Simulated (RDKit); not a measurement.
**C4H6 (1-methylcyclopropene) at 3 levels**

Aim: a comparison of 3 runs (MMFF94, UFF, extended Hückel) of C4H6 (1-methylcyclopropene). Input form: a Python script.

Program for the calculation: RDKit 2026.09.1.

### Step 1. Starting point

C4H6 has 10 atoms, charge 0, and is taken as a singlet. SMILES: `CC1=CC1`. The coordinates come from a PBE0-D4/def2-TZVP relaxation.

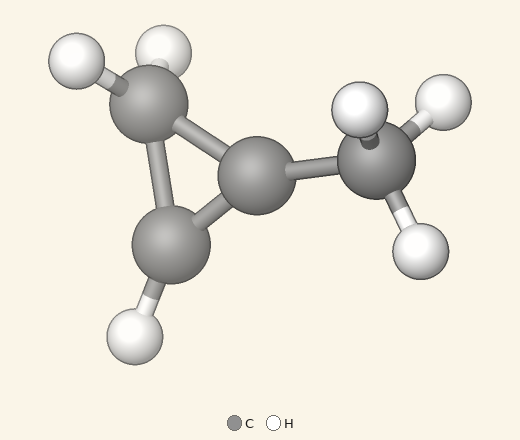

The structure, seen from a chosen angle (carbon grey, hydrogen white).

### Step 2. A single-point energy at MMFF94 (run 1)

The input, mol.sdf:

```

     RDKit          3D

 10 10  0  0  0  0  0  0  0  0999 V2000
   -1.0520    0.7644   -0.6960 C   0  0  0  0  0  0  0  0  0  0  0  0
   -0.0775   -0.1319   -0.0656 C   0  0  0  0  0  0  0  0  0  0  0  0
    0.3942   -1.3050    0.1848 C   0  0  0  0  0  0  0  0  0  0  0  0
    1.1420   -0.1637    0.8051 C   0  0  0  0  0  0  0  0  0  0  0  0
   -1.7956    0.2105   -1.2715 H   0  0  0  0  0  0  0  0  0  0  0  0
   -1.5671    1.3610    0.0629 H   0  0  0  0  0  0  0  0  0  0  0  0
   -0.5456    1.4700   -1.3615 H   0  0  0  0  0  0  0  0  0  0  0  0
    0.3475   -2.3746    0.0717 H   0  0  0  0  0  0  0  0  0  0  0  0
    1.0468    0.0295    1.8757 H   0  0  0  0  0  0  0  0  0  0  0  0
    2.1073    0.1399    0.3944 H   0  0  0  0  0  0  0  0  0  0  0  0
  2  1  1  0
  3  2  2  0
  4  3  1  0
  4  2  1  0
  5  1  1  0
  6  1  1  0
  7  1  1  0
  8  3  1  0
  9  4  1  0
 10  4  1  0
M  END
$$$$
```

The input, run.py:

```python
import json
import numpy as np
from rdkit import Chem
from rdkit.Chem import AllChem

m = Chem.MolFromMolFile("mol.sdf", removeHs=False)
symbols = [a.GetSymbol() for a in m.GetAtoms()]
start = m.GetConformer().GetPositions().copy()

props = AllChem.MMFFGetMoleculeProperties(m, mmffVariant="MMFF94")
ff = AllChem.MMFFGetMoleculeForceField(m, props)
e = ff.CalcEnergy()
g = np.array(ff.CalcGrad()).reshape(-1, 3)
print(f"MMFF94 energy {e:.5f} kcal/mol, gradient norm {np.linalg.norm(g):.4f} kcal/mol/angstrom")
print("atom  type  charge   gradient")
for i, a in enumerate(symbols):
    print(f"{a:<2}{i + 1:<3} {props.GetMMFFAtomType(i):4d} {props.GetMMFFPartialCharge(i):8.4f}  " + " ".join(f"{c:9.4f}" for c in g[i]))
names = ["Bond", "Angle", "StretchBend", "Oop", "Torsion", "VdW", "Ele"]
terms = []
for name in names:
    for other in names:
        getattr(props, f"SetMMFF{other}Term")(other == name)
    terms.append(AllChem.MMFFGetMoleculeForceField(m, props).CalcEnergy())
    print(f"{name:<12} {terms[-1]:11.5f} kcal/mol")
json.dump(dict(symbols=symbols, start=start.tolist(), energy=e, gradient=g.tolist(), charges_other=[props.GetMMFFPartialCharge(i) for i in range(len(symbols))], atom_types=[str(props.GetMMFFAtomType(i)) for i in range(len(symbols))], energy_term_names=names, energy_terms=terms), open("results.json", "w"))
```

Run with:

```bash
$ python run.py
```

What it wrote:

```text
MMFF94 energy 43.05777 kcal/mol, gradient norm 73.7054 kcal/mol/angstrom
atom  type  charge   gradient
C 1      1   0.1382   -18.9600    2.4432  -13.3632
C 2      2  -0.1782   -15.4506  -18.0491  -12.5692
C 3      2  -0.1900   -25.9131   -2.5893  -18.5862
C 4     22  -0.1200    39.3135   13.2170   29.1432
H 5      5   0.0000     0.4923    1.3990    0.4705
H 6      5   0.0000     1.3297    1.8369   -0.6636
H 7      5   0.0000    -0.3247    1.6835    1.6618
H 8      5   0.1500    -1.3287  -11.8671   -1.8796
H 9      5   0.1000    10.4946    5.9650    7.7763
H 10     5   0.1000    10.3470    5.9609    8.0102
Bond             3.27976 kcal/mol
Angle           34.79295 kcal/mol
StretchBend      0.64733 kcal/mol
Oop              0.00000 kcal/mol
Torsion         -1.46191 kcal/mol
VdW             -0.02381 kcal/mol
Ele              5.82345 kcal/mol
```

Wall time 0.14 s (1 thread of Intel Xeon Platinum 8488C (Sapphire Rapids), shared host).

### Step 3. A single-point energy at UFF (run 2)

The input, mol.xyz:

```xyz
10

C     -1.052000     0.764450    -0.696000
C     -0.077490    -0.131870    -0.065620
C      0.394240    -1.304990     0.184780
C      1.141980    -0.163730     0.805090
H     -1.795560     0.210480    -1.271520
H     -1.567100     1.360960     0.062940
H     -0.545630     1.469970    -1.361510
H      0.347530    -2.374650     0.071740
H      1.046760     0.029530     1.875710
H      2.107280     0.139860     0.394370
```

The input, job.py:

```python
import json
import numpy as np
from rdkit import Chem
from rdkit.Chem import AllChem
from rdkit.Chem import rdDetermineBonds

molecule = Chem.MolFromXYZFile("mol.xyz")
rdDetermineBonds.DetermineBonds(molecule, charge=0)
print("perceived SMILES:", Chem.MolToSmiles(Chem.RemoveHs(molecule)))
symbols = [a.GetSymbol() for a in molecule.GetAtoms()]
start = molecule.GetConformer().GetPositions().copy()

ff = AllChem.UFFGetMoleculeForceField(molecule)
e = ff.CalcEnergy()
g = np.array(ff.CalcGrad()).reshape(-1, 3)
print(f"UFF energy {e:.5f} kcal/mol, gradient norm {np.linalg.norm(g):.4f} kcal/mol/angstrom")
json.dump(dict(symbols=symbols, start=start.tolist(), energy=e, gradient=g.tolist()), open("results.json", "w"))
```

Run with:

```bash
$ python job.py
```

What it wrote:

```text
perceived SMILES: CC1=CC1
UFF energy 139.54236 kcal/mol, gradient norm 413.0897 kcal/mol/angstrom
```

Wall time 0.14 s (1 thread of Intel Xeon Platinum 8488C (Sapphire Rapids), shared host).

### Step 4. The charge distribution at extended Hückel (run 3)

mol.xyz is that of step 3.

The input, job.py:

```python
# eht eht with RDKit
import json
import numpy as np
from rdkit import Chem
from rdkit.Chem import AllChem
from rdkit.Chem import rdDetermineBonds
from rdkit.Chem import rdEHTTools

mol = Chem.MolFromXYZFile("mol.xyz")
symbols = [a.GetSymbol() for a in mol.GetAtoms()]
start = mol.GetConformer().GetPositions().copy()

ok, res = rdEHTTools.RunMol(mol, keepOverlapAndHamiltonianMatrices=True)
if not ok:
    raise RuntimeError("the extended Hueckel run failed")
eps = np.array(res.GetOrbitalEnergies())
nel = res.numElectrons
homo = (nel + 1) // 2 - 1
print(f"{res.numOrbitals} orbitals, {nel} valence electrons, sum of one-electron energies {res.totalEnergy:.4f} eV")
for i in range(max(0, homo - 3), min(len(eps), homo + 6)):
    print(f"{i + 1:4d} {eps[i]:10.4f} eV", "(HOMO)" if i == homo else "(LUMO)" if i == homo + 1 else "")
q = np.array(res.GetAtomicCharges())
print("Mulliken charges:", " ".join(f"{a}{i + 1}={c:+.3f}" for i, (a, c) in enumerate(zip(symbols, q))))
op = res.GetReducedOverlapPopulationMatrix()
pairs = [(k, i, op[i * (i + 1) // 2 + k]) for i in range(len(symbols)) for k in range(i) if abs(op[i * (i + 1) // 2 + k]) > 0.1]
print("reduced overlap populations above 0.1")
for k, i, p in pairs:
    print(f"  {symbols[k]}{k + 1}-{symbols[i]}{i + 1} {p:7.3f}")
json.dump(dict(symbols=symbols, start=start.tolist(), energy=res.totalEnergy * 23.060548, homo=eps[homo], lumo=eps[homo + 1] if homo + 1 < len(eps) else None, orbital_energies=eps.round(4).tolist(), charges_mulliken=q.tolist(), bond_orders=[[k + 1, i + 1, round(p, 4)] for k, i, p in pairs], nel=nel), open("results.json", "w"))
```

Run with:

```bash
$ python job.py
```

What it wrote:

```text
22 orbitals, 22 valence electrons, sum of one-electron energies -390.5257 eV
   8   -15.1983 eV
   9   -13.3913 eV
  10   -12.9027 eV
  11   -12.4920 eV (HOMO)
  12    -7.5948 eV (LUMO)
  13    -2.6466 eV
  14     5.0684 eV
  15     5.6076 eV
  16     6.9999 eV
Mulliken charges: C1=-0.039 C2=+0.105 C3=-0.158 C4=-0.086 H5=+0.026 H6=+0.034 H7=+0.034 H8=+0.073 H9=+0.005 H10=+0.005
reduced overlap populations above 0.1
  C1-C2   0.820
  C2-C3   1.309
  C2-C4   0.613
  C3-C4   0.606
  C1-H5   0.785
  C1-H6   0.774
  C1-H7   0.774
  C3-H8   0.782
  C4-H9   0.794
  C4-H10   0.794
```

Wall time 0.14 s (1 thread of Intel Xeon Platinum 8488C (Sapphire Rapids), shared host).

Atomic charges (e):

```
atom  Mulliken
  C1    -0.039
  C2    +0.105
  C3    -0.158
  C4    -0.086
  H5    +0.026
  H6    +0.034
  H7    +0.034
  H8    +0.073
  H9    +0.005
 H10    +0.005
```

### Step 5. All runs side by side

```
run            level        task  energy (Eh)  largest force (eV/Å)  wall time
  1           MMFF94      energy     0.068617                 2.198     0.14 s
  2              UFF      energy     0.222375                11.527     0.14 s
  3  extended Hückel  properties   -14.351555                     –     0.14 s
```

### Step 6. Summary of results

```
                      quantity         value
run 3: sum of orbital energies  -14.35156 Eh
            run 3: HOMO energy     -12.49 eV
            run 3: LUMO energy      -7.59 eV
          run 3: HOMO–LUMO gap       4.90 eV
```

Force-field and semi-empirical energies have zeros of their own, so their totals don't compare. All runs together took 0.42 s, the longest 0.14 s.
